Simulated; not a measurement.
The system is Pd wire along [111], 19 atoms a period.

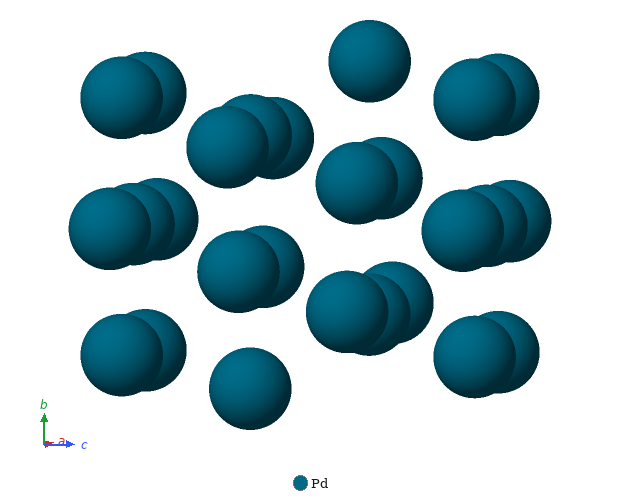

The structure (palladium blue). Some periodic images of atoms are drawn too.

The cell holds 19 atoms: 19 Pd. Cell: a = 12.372 Å, b = 13.234 Å, c = 6.643 Å, α = 90.0°, β = 90.0°, γ = 90.0°. Vacuum lies along a and b. The structure's axis is c.

```xyz
19
Lattice="12.3720 0.0000 0.0000 0.0000 13.2340 0.0000 0.0000 0.0000 6.6431" Properties=species:S:1:pos:R:3
Pd    4.8047    4.2248    0.0011
Pd    6.1860    6.6170    0.0000
Pd    7.5673    4.2248    0.0011
Pd    8.9472    6.6170    0.0000
Pd    3.5451    8.1425    2.1958
Pd    4.7486    5.7874    2.2076
Pd    6.1860    8.2758    2.2064
Pd    6.1860    3.5670    2.1976
Pd    7.6234    5.7874    2.2076
Pd    8.8269    8.1425    2.1958
Pd    3.5451    5.0915    4.4472
Pd    4.7486    7.4466    4.4355
Pd    6.1860    4.9582    4.4366
Pd    6.1860    9.6670    4.4454
Pd    7.6234    7.4466    4.4355
Pd    8.8269    5.0915    4.4472
Pd    3.4248    6.6170    0.0000
Pd    4.8047    9.0092    6.6420
Pd    7.5673    9.0092    6.6420
```

Method: DFT PBE, plane waves, PAW; bands of a perfect wire; PAW set soft_1. Settings: cutoff 420 eV, 1×1×13 k-mesh, Fermi-Dirac occupations, smearing width 0.05 eV, PAW set soft 1.

Question: Give the electronic bands at this level of theory.

An even count of 342 valence electrons could fill 171 bands, but bands overlap in energy here, so the system is a metal. Of the bands kept, 5 cross the Fermi level on this path.

The electronic bands at the labelled points (eV, zero at the Fermi level; # counts the bands kept):

```
point    #63    #64    #65    #66    #67    #68   #69   #70
    Γ  -0.14  -0.07  -0.07  -0.04  -0.02  -0.02  0.16  0.44
    Z  -0.20  -0.06  -0.06   0.02   0.02   0.03  0.08  0.14
```

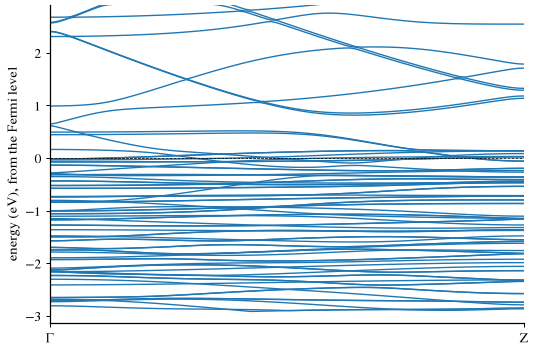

Electronic bands along the path.

Cost of the run (SCF, bands and DOS, PBE, Pd, 19 atoms, k-mesh 1×1×13, cutoff 420 eV): 5.9 min of wall time on 4 threads of Arm Neoverse V1, shared host.

[Logs are printed without paths, hosts, clocks, repeated set-up lines and the standing remarks that a program may print on its own settings, such as how far it seeks lower states.]

[Hosts, paths, dates, database ids (printed as entryN), source tags and the programs' standing remarks are cut or masked in the printed files.]
